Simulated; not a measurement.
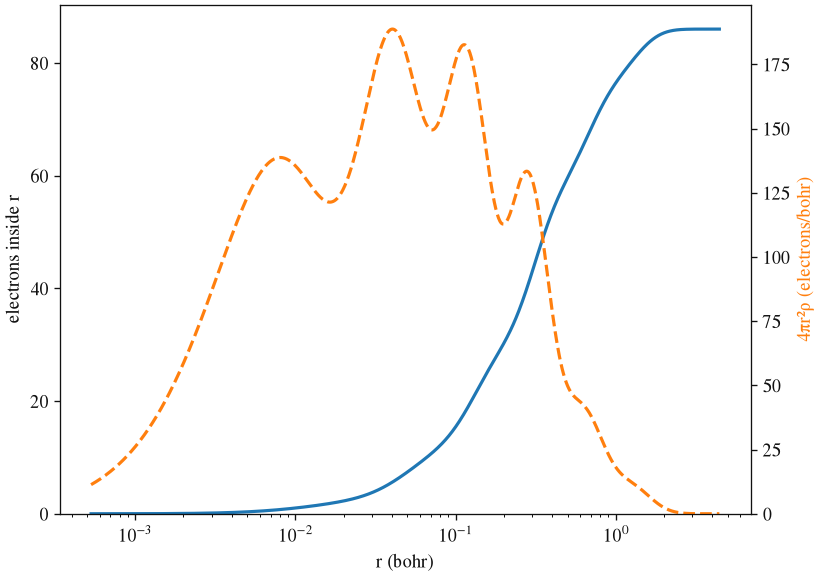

Am⁹⁺ (Z = 95, 86 electrons) in the configuration [Rn]. All numbers are computed, not measured: scalar-relativistic Kohn-Sham, PBE, spin-polarised, spherical densities, finite nucleus (the in-house radial solver).

The plot shows the number of electrons inside radius r (solid) and the radial density 4πr²ρ (dashed).

Q: Read the plot.

Answer: The count levels off at 86 electrons. Half of them lie within 0.301 bohr, 90 % within 1.05 bohr and 99 % within 1.93 bohr. The radial density has minima at 0.0164, 0.0714 and 0.199 bohr, where the count stands at 1.8, 10.8 and 30.1; these part the shells that the density resolves.

Cost: the run behind this took 0.38 s (wall time) on one thread (processor not recorded).
